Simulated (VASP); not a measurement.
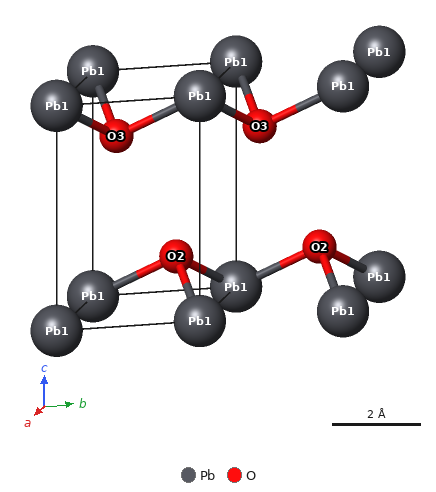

Fig. 1: The structure (ball-and-stick view of the cell of the calculation, repeated 1 × 2 × 1, seen slightly off an axis; atoms are numbered from 1 in the order of the input). Near neighbours in the crystal (not all of them lie inside the picture): Pb has 6 O at 2.24 Å; O has 3 Pb at 2.24 Å.

# Run report: PbO2, efg calculation

The run: efg calculation of PbO2 (P-3m1, 3 atoms in the cell). Method and program: Kohn-Sham DFT of a periodic cell, PBE, VASP PAW PBE potentials, recommended, no spin polarisation (VASP 6.6.1).

It belongs to a series of runs on one base structure; here: datasets made for the crystal in place of LAPW.

### INCAR
```
SYSTEM = PbO2
ALGO = Fast ; EDIFF = 1E-8
ENCUT = 520 ; GGA = PE
ISIF = 2 ; ISMEAR = -1
LASPH = .TRUE. ; LCHARG = .FALSE.
LEFG = .TRUE. ; LREAL = .FALSE.
LWAVE = .FALSE. ; NBANDS = 20
NELM = 100 ; PREC = Accurate
SIGMA = 0.05
```

### KPOINTS
```
k-points
0
G
  14 14 8
  0 0 0
```

### POSCAR
```
PbO2
1.0
    3.4156144843      0.0000000000      0.0000000000
   -1.7078072422      2.9580089129      0.0000000000
    0.0000000000      0.0000000000      5.3148800054
Pb O
1 2
Direct
    0.0000000000      0.0000000000      0.0000000000
    0.3333333333      0.6666666667      0.1996485799
    0.6666666667      0.3333333333      0.8003514201
```

Run as:
```bash
cat potpaw_PBE.64/Pb_d/POTCAR potpaw_PBE.64/O/POTCAR > POTCAR
mpirun -np 1 vasp_std > vasp.out
```

### OSZICAR
```
N       E                     dE             d eps       ncg     rms          rms(c)
DAV:   1     0.270440138821E+03    0.27044E+03   -0.13402E+04  6724   0.145E+03
DAV:   2     0.942415585628E+01   -0.26102E+03   -0.24786E+03  7284   0.400E+02
DAV:   3    -0.174523175690E+02   -0.26876E+02   -0.26459E+02  8228   0.136E+02
DAV:   4    -0.183226906389E+02   -0.87037E+00   -0.86904E+00  7276   0.262E+01
DAV:   5    -0.183523736239E+02   -0.29683E-01   -0.29681E-01  8624   0.508E+00    0.944E+00
RMM:   6    -0.157060657817E+02    0.26463E+01   -0.66771E+00  8366   0.178E+01    0.309E+00
RMM:   7    -0.156576808937E+02    0.48385E-01   -0.52091E-01  8299   0.810E+00    0.177E+00
RMM:   8    -0.156431313795E+02    0.14550E-01   -0.15554E-01  8080   0.351E+00    0.315E-01
RMM:   9    -0.156436171623E+02   -0.48578E-03   -0.34826E-02 10709   0.194E+00    0.161E-01
RMM:  10    -0.156444403914E+02   -0.82323E-03   -0.10766E-02  8796   0.820E-01    0.158E-01
RMM:  11    -0.156442272003E+02    0.21319E-03   -0.17674E-03  9196   0.440E-01    0.411E-02
RMM:  12    -0.156442402987E+02   -0.13098E-04   -0.68789E-04  9672   0.231E-01    0.917E-03
RMM:  13    -0.156442452310E+02   -0.49323E-05   -0.99503E-05 10677   0.939E-02    0.792E-03
RMM:  14    -0.156442459990E+02   -0.76803E-06   -0.20391E-05 10476   0.316E-02    0.339E-03
RMM:  15    -0.156442461608E+02   -0.16180E-06   -0.33709E-06  9917   0.154E-02    0.456E-04
RMM:  16    -0.156442463149E+02   -0.15406E-06   -0.54316E-07 10100   0.579E-03    0.659E-04
RMM:  17    -0.156442463277E+02   -0.12808E-07   -0.87258E-08  8130   0.261E-03    0.729E-05
RMM:  18    -0.156442463169E+02    0.10797E-07   -0.16917E-08  4626   0.135E-03    0.335E-05
RMM:  19    -0.156442463231E+02   -0.61950E-08   -0.70779E-09  4242   0.104E-03
   1 F= -.15644246E+02 E0= -.15644244E+02  d E =-.536013E-05
```

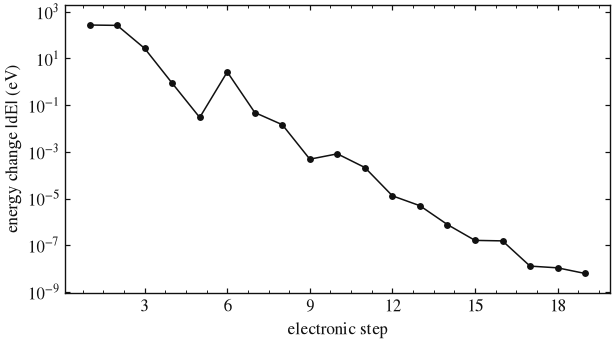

Fig. 2: Convergence of the self-consistent field: energy change |dE| against the electronic step. It takes 19 electronic steps. The density is held fixed in the first few steps, and dE rises again when its update begins.

### Parts of OUTCAR
```
SYSTEM = PbO2
   EDIFF = 1E-8
   ENCUT = 520
   GGA = PE
   ISIF = 2
   ISMEAR = -1
   LASPH = .TRUE.
   LREAL = .FALSE.
   NELM = 100
   PREC = Accurate

 ion  position               nearest neighbor table
   1  0.000  0.000  0.000-   2 2.24   3 2.24   2 2.24   3 2.24   3 2.24   2 2.24
   2  0.333  0.667  0.200-   1 2.24   1 2.24   1 2.24
   3  0.667  0.333  0.800-   1 2.24   1 2.24   1 2.24

  LATTYP: Found a hexagonal cell.
 ALAT       =     3.4156144843
 C/A-ratio  =     1.5560538316

  Lattice vectors:

 A1 = (   3.4156144843,   0.0000000000,   0.0000000000)
 A2 = (  -1.7078072422,   2.9580089129,   0.0000000000)
 A3 = (   0.0000000000,   0.0000000000,   5.3148800054)

Analysis of symmetry for initial positions (statically):
=====================================================================
 Subroutine PRICEL returns:
 Original cell was already a primitive cell.

 Routine SETGRP: Setting up the symmetry group for a
 hexagonal supercell.

 Subroutine GETGRP returns: Found 12 space group operations
 (whereof 12 operations were pure point group operations)
 out of a pool of 24 trial point group operations.

The static configuration has the point symmetry D_3d.

Analysis of symmetry for dynamics (positions and initial velocities):
=====================================================================
 Subroutine PRICEL returns:
 Original cell was already a primitive cell.

 Routine SETGRP: Setting up the symmetry group for a
 hexagonal supercell.

 Subroutine GETGRP returns: Found 12 space group operations
 (whereof 12 operations were pure point group operations)
 out of a pool of 24 trial point group operations.

The dynamic configuration has the point symmetry D_3d.

 Subroutine INISYM returns: Found 12 space group operations
 (whereof 12 operations are pure point group operations),
 and found     1 'primitive' translations

----------------------------------------------------------------------------------------

                                     Primitive cell

  volume of cell :      53.6985

  direct lattice vectors                    reciprocal lattice vectors
     3.415614484  0.000000000  0.000000000     0.292773088  0.169032621  0.000000000
    -1.707807242  2.958008913  0.000000000     0.000000000  0.338065242  0.000000000
     0.000000000  0.000000000  5.314880005     0.000000000  0.000000000  0.188151002

  length of vectors
     3.415614484  3.415614484  5.314880005     0.338065242  0.338065242  0.188151002

  position of ions in fractional coordinates (direct lattice)
     0.000000000  0.000000000  0.000000000
     0.333333333  0.666666667  0.199648580
     0.666666667  0.333333333  0.800351420

  ion indices of the primitive-cell ions
   primitive index   ion index
                 1           1
                 2           2
                 3           3

----------------------------------------------------------------------------------------

 KPOINTS: k-points

Automatic generation of k-mesh.
 Grid dimensions read from file:
 generate k-points for:   14   14    8

 Generating k-lattice:

  Cartesian coordinates                     Fractional coordinates (reciprocal lattice)
     0.020912363  0.012073759  0.000000000     0.071428571  0.000000000  0.000000000
     0.000000000  0.024147517  0.000000000     0.000000000  0.071428571  0.000000000
     0.000000000  0.000000000  0.023518875     0.000000000  0.000000000  0.125000000

  Length of vectors
     0.024147517  0.024147517  0.023518875

  Shift w.r.t. Gamma in fractional coordinates (k-lattice)
     0.000000000  0.000000000  0.000000000

 Subroutine IBZKPT returns following result:
 ===========================================

 Found    168 irreducible k-points:

 Following reciprocal coordinates:
            Coordinates               Weight
  0.000000  0.000000  0.000000      1.000000
  0.071429 -0.000000  0.000000      6.000000
  0.142857  0.000000  0.000000      6.000000
  0.214286 -0.000000  0.000000      6.000000
  0.285714  0.000000  0.000000      6.000000
  0.357143 -0.000000  0.000000      6.000000
  0.428571 -0.000000  0.000000      6.000000
  0.500000  0.000000  0.000000      3.000000
  0.071429  0.071429  0.000000      6.000000
  0.142857  0.071429  0.000000     12.000000
  0.214286  0.071429  0.000000     12.000000
  0.285714  0.071429  0.000000     12.000000
  0.357143  0.071429  0.000000     12.000000
  0.428571  0.071429  0.000000     12.000000
  0.142857  0.142857  0.000000      6.000000
  0.214286  0.142857  0.000000     12.000000
  0.285714  0.142857  0.000000     12.000000
  0.357143  0.142857  0.000000     12.000000
  0.428571  0.142857  0.000000      6.000000
  0.214286  0.214286  0.000000      6.000000
  0.285714  0.214286  0.000000     12.000000
  0.357143  0.214286  0.000000     12.000000
  0.285714  0.285714  0.000000      6.000000
  0.357143  0.285714  0.000000      6.000000
 [... further k-points ...]
   k-points           NKPTS =    168   k-points in BZ     NKDIM =    168   number of bands    NBANDS=     20
   number of dos      NEDOS =    301   number of ions     NIONS =      3
   total plane-waves  NPLWV =  31360
   dimension x,y,z NGX =    28 NGY =   28 NGZ =   40
   dimension x,y,z NGXF=    56 NGYF=   56 NGZF=   80
   ions per type =               1   2
   NGX,Y,Z   is equivalent  to a cutoff of  13.63, 13.63, 12.51 a.u.
   NGXF,Y,Z  is equivalent  to a cutoff of  27.26, 27.26, 25.02 a.u.
 SYSTEM =  PbO2
   PREC   = accura    normal or accurate (medium, high low for compatibility)
   ISTART =      0    job   : 0-new  1-cont  2-samecut
   ICHARG =      2    charge: 1-file 2-atom 10-const
   ISPIN  =      1    spin polarized calculation?
   LNONCOLLINEAR =      F non collinear calculations
   LSORBIT =      F    spin-orbit coupling
   LASPH  =      T    aspherical Exc in radial PAW
   ENCUT  =  520.0 eV  38.22 Ry    6.18 a.u.   6.35  6.35  9.88*2*pi/ulx,y,z
   NELM   =    100;   NELMIN=  2; NELMDL= -5     # of ELM steps
   EDIFF  = 0.1E-07   stopping-criterion for ELM
   LREAL  =      F    real-space projection
   EDIFFG = 0.1E-06   stopping-criterion for IOM
   NSW    =      0    number of steps for IOM
   IBRION =     -1    ionic relax: 0-MD 1-quasi-New 2-CG
   NFREE  =      0    steps in history (QN), initial steepest desc. (CG)
   ISIF   =      2    stress and relaxation
   ISYM   =      2    0-nonsym 1-usesym 2-fastsym
   POTIM  = 0.5000    time-step for ionic-motion
   TEBEG  =    0.0;   TEEND  =   0.0 temperature during run
   PSTRESS=    0.0 pullay stress
   NELECT =      26.0000    total number of electrons
   NUPDOWN=      -1.0000    fix difference up-down
   EMIN   =  10.00;   EMAX   =-10.00  energy-range for DOS
   EFERMI =   0.00;   METHOD = LEGACY
   ISMEAR =    -1;   SIGMA  =   0.05  broadening in eV -4-tet -1-fermi 0-gaus
   EFERMI_NEDOS =   21; number of points for ismear=-14 and -15
   IALGO  =     68    algorithm
   IMIX   =      4    mixing-type and parameters
     AMIX     =   0.40;   BMIX     =  1.00
     AMIX_MAG =   1.60;   BMIX_MAG =  1.00
  volume/ion in A,a.u.               =      17.90       120.79
  Fermi-wavevector in a.u.,A,eV,Ry     =   1.285520  2.429280 22.484451  1.652561
  Thomas-Fermi vector in A             =   2.417649
   LORBIT       =      0    0 simple, 1 ext, 2 COOP (PROOUT), +10 PAW based schemes
   GGA     = PE    functional components
   LHFCALC =     F    Hartree Fock is set to
   AEXX    =    0.0000 exact exchange contribution
   IVDW    =     0    specifies the selected vdW correction
   LEPSILON=     F    determine dielectric tensor
   LRPA    =     F    only Hartree local field effects (RPA)
 non-spin polarized calculation
 RMM-DIIS sequential band-by-band and
  energy-cutoff  :      520.00
  volume of cell :       53.70
 maximum number of plane-waves:      1466
 NGX is ok and might be reduce to    28
   NGX = 13   NGY = 13   NGZ = 19

 number of electron      25.9999995 magnetization

 Free energy of the ion-electron system (eV)
  ---------------------------------------------------
  ext. energy  EPLUGINS =         0.00000000
  ---------------------------------------------------
  free energy    TOTEN  =       -15.64424632 eV

  energy without entropy =      -15.64424096  energy(sigma->0) =      -15.64424364

 E-fermi :   2.0660     XC(G=0):  -9.0983     alpha+bet : -9.7063

 val. band max:        1.4902522594   @ k =   0.3571   0.2143   0.3750
 cond. band min:       2.3485431126   @ k =   0.0000   0.0000   0.0000
 fundamental gap:      0.8582908532
 Fermi energy:         2.0659988107

 k-point     1 :       0.0000    0.0000    0.0000
  band No.  band energies     occupation
      1     -16.2043      2.00000
      2     -14.3997      2.00000
      3     -13.7014      2.00000
      4     -13.7014      2.00000
      5     -13.4214      2.00000
      6     -13.3947      2.00000
      7     -13.3947      2.00000
      8      -3.1021      2.00000
      9       0.3007      2.00000
     10       0.3007      2.00000
     11       1.0878      2.00000
     12       1.0878      2.00000
     13       1.2382      2.00000
     14       2.3485      0.00700
     15       6.8587      0.00000
     16      11.1417      0.00000
     17      11.9771      0.00000
     18      11.9771      0.00000
     19      17.3114      0.00000
     20      18.1930      0.00000

 k-point     2 :       0.0714   -0.0000    0.0000
  band No.  band energies     occupation
      1     -16.1564      2.00000
      2     -14.6152      2.00000
      3     -13.6849      2.00000
      4     -13.5377      2.00000
      5     -13.4179      2.00000
      6     -13.3963      2.00000
      7     -13.3179      2.00000
      8      -3.2113      2.00000
      9       0.1321      2.00000
     10       0.2212      2.00000
     11       0.9384      2.00000
     12       1.1052      2.00000
     13       1.2918      2.00000
     14       2.5900      0.00006
     15       7.0474      0.00000
     16      10.7804      0.00000
     17      12.0574      0.00000
     18      12.0583      0.00000
     19      16.7170      0.00000
     20      18.5475      0.00000

 k-point     3 :       0.1429    0.0000    0.0000
  band No.  band energies     occupation
      1     -16.0231      2.00000
      2     -14.9611      2.00000
      3     -13.6406      2.00000
      4     -13.4912      2.00000
      5     -13.4066      2.00000
      6     -13.3983      2.00000
      7     -12.9449      2.00000
      8      -3.5177      2.00000
      9      -0.2315      2.00000
     10       0.0093      2.00000
     11       0.6622      2.00000
     12       1.1463      2.00000
     13       1.3401      2.00000
     14       3.1395      0.00000
     15       7.5271      0.00000
     16      10.0948      0.00000
     17      12.1478      0.00000
     18      12.2707      0.00000
     19      15.7540      0.00000
     20      18.7248      0.00000

 k-point     4 :       0.2143   -0.0000    0.0000
  band No.  band energies     occupation
      1     -15.8511      2.00000
      2     -15.2432      2.00000
      3     -13.5860      2.00000
      4     -13.5129      2.00000
      5     -13.3903      2.00000
      6     -13.3891      2.00000
      7     -12.5031      2.00000
      8      -3.9557      2.00000
      9      -0.6814      2.00000
     10      -0.2790      2.00000
     11       0.4221      2.00000
     12       1.1955      2.00000
     13       1.3798      2.00000
     14       3.7459      0.00000
     15       8.0518      0.00000
     16       9.5868      0.00000
     17      12.2074      0.00000
     18      12.5441      0.00000
     19      14.8678      0.00000
     20      17.6325      0.00000

 k-point     5 :       0.2857    0.0000    0.0000
  band No.  band energies     occupation
      1     -15.8069      2.00000
      2     -15.2906      2.00000
      3     -13.5491      2.00000
      4     -13.5482      2.00000
      5     -13.3710      2.00000
      6     -13.3552      2.00000
      7     -12.1009      2.00000
      8      -4.4310      2.00000
      9      -1.1700      2.00000
     10      -0.5832      2.00000
     11       0.2950      2.00000
     12       1.2434      2.00000
     13       1.4105      2.00000
     14       4.2449      0.00000
     15       8.2229      0.00000
     16       9.7152      0.00000
     17      12.2565      0.00000
     18      12.7925      0.00000
     19      14.1683      0.00000
     20      16.4840      0.00000

 [... the levels of 18 k-points are left out ...]

 k-point    24 :       0.3571    0.2857    0.0000
  band No.  band energies     occupation
      1     -15.7298      2.00000
      2     -15.5384      2.00000
      3     -13.4866      2.00000
      4     -13.4320      2.00000
      5     -13.3784      2.00000
      6     -12.3620      2.00000
      7     -11.9951      2.00000
      8      -5.5138      2.00000
      9      -1.4396      2.00000
     10      -1.3900      2.00000
     11      -0.5969      2.00000
     12       1.1968      2.00000
     13       1.3162      2.00000
     14       5.1525      0.00000
     15      10.1434      0.00000
     16      10.7771      0.00000
     17      10.9129      0.00000
     18      12.8011      0.00000
     19      14.3460      0.00000
     20      14.5491      0.00000

 [... further k-points ...]

------------------------ aborting loop because EDIFF is reached ----------------------------------------

  FORCE on cell =-STRESS in cart. coord.  units (eV):
  Direction    XX          YY          ZZ          XY          YZ          ZX
  --------------------------------------------------------------------------------------
  -------------------------------------------------------------------------------------
  Total        0.1043353      0.1043353      0.0303199     -0.0000000     -0.0000000     -0.0000000
  in kB        3.1130065      3.1130065      0.9046410     -0.0000000     -0.0000000     -0.0000000
  external PRESSURE =       2.3768847 kB  Pullay stress =       0.0000000 kB

 VOLUME and BASIS-vectors are now :
 -----------------------------------------------------------------------------
  energy-cutoff  :      520.00
  volume of cell :       53.70
      direct lattice vectors                 reciprocal lattice vectors
     3.415614484  0.000000000  0.000000000     0.292773088  0.169032621  0.000000000
    -1.707807242  2.958008913  0.000000000     0.000000000  0.338065242  0.000000000
     0.000000000  0.000000000  5.314880005     0.000000000  0.000000000  0.188151002

 POSITION                                       TOTAL-FORCE (eV/Angst)
 -----------------------------------------------------------------------------------
      0.00000      0.00000      0.00000        -0.000000      0.000000      0.000000
     -0.00000      1.97201      1.06111        -0.000000      0.000000      0.034675
      1.70781      0.98600      4.25377         0.000000     -0.000000     -0.034675
 -----------------------------------------------------------------------------------
    total drift:                                0.000000     -0.000000      0.000000

  FREE ENERGIE OF THE ION-ELECTRON SYSTEM (eV)
  ---------------------------------------------------
  free  energy   TOTEN  =       -15.6442463231 eV

  energy  without entropy=      -15.6442409630  energy(sigma->0) =      -15.64424364

 Electric field gradients (V/A^2)
---------------------------------------------------------------------
 ion       V_xx      V_yy      V_zz      V_xy      V_xz      V_yz
---------------------------------------------------------------------
   1    -134.791  -134.791   269.582     0.000     0.000    -0.000
   2      35.512    35.513   -71.025     0.001     0.000    -0.000
   3      35.512    35.513   -71.025     0.001     0.000    -0.000
---------------------------------------------------------------------

 Electric field gradients after diagonalization (V/A^2)
 (convention: |V_zz| > |V_xx| > |V_yy|)
----------------------------------------------------------------------
 ion       V_xx      V_yy      V_zz     asymmetry (V_yy - V_xx)/ V_zz
----------------------------------------------------------------------
   1    -134.791  -134.791   269.582       0.000
   2      35.514    35.511   -71.025       0.000
   3      35.514    35.511   -71.025       0.000
----------------------------------------------------------------------

           NMR quadrupolar parameters

 Cq : quadrupolar parameter    Cq=e*Q*V_zz/h
 eta: asymmetry parameters     (V_yy - V_xx)/ V_zz
 Q  : nuclear electric quadrupole moment in mb (millibarn)
----------------------------------------------------------------------
 ion       Cq(MHz)       eta       Q (mb)
----------------------------------------------------------------------
   1       0.652       0.000       1.000
   2      -0.172       0.000       1.000
   3      -0.172       0.000       1.000
----------------------------------------------------------------------
```

### CONTCAR
```
PbO2
   1.00000000000000
     3.4156144842999998    0.0000000000000000    0.0000000000000000
    -1.7078072421999999    2.9580089129000000    0.0000000000000000
     0.0000000000000000    0.0000000000000000    5.3148800054000001
  Pb              O
     1     2
Direct
     0.0000000000000000    0.0000000000000000    0.0000000000000000
     0.3333333332999970    0.6666666667000030    0.1996485798999998
     0.6666666667000030    0.3333333332999970    0.8003514201000002

  0.00000000E+00  0.00000000E+00  0.00000000E+00
  0.00000000E+00  0.00000000E+00  0.00000000E+00
  0.00000000E+00  0.00000000E+00  0.00000000E+00
```

### Key numbers

| quantity | value |
| --- | --- |
| outcome | converged |
| space group (tolerance 0.01 Å) | P-3m1 (164) |
| electrons treated | 26 |
| free energy | −15.6442 eV |
| Fermi energy of the self-consistent step | 2.066 eV |
| gap on the k-point mesh | 0.86 eV |
| pressure | 0.24 GPa |
| largest force (length of the vector) | 0.035 eV/Å |
| hardware | 1 thread of AMD EPYC (Zen 3), 64 GiB of memory available, shared host |
| wall time | 4.4 min |
| peak memory | 0.27 GiB |

### Notes

Spin–orbit coupling is left out, which matters for Pb.
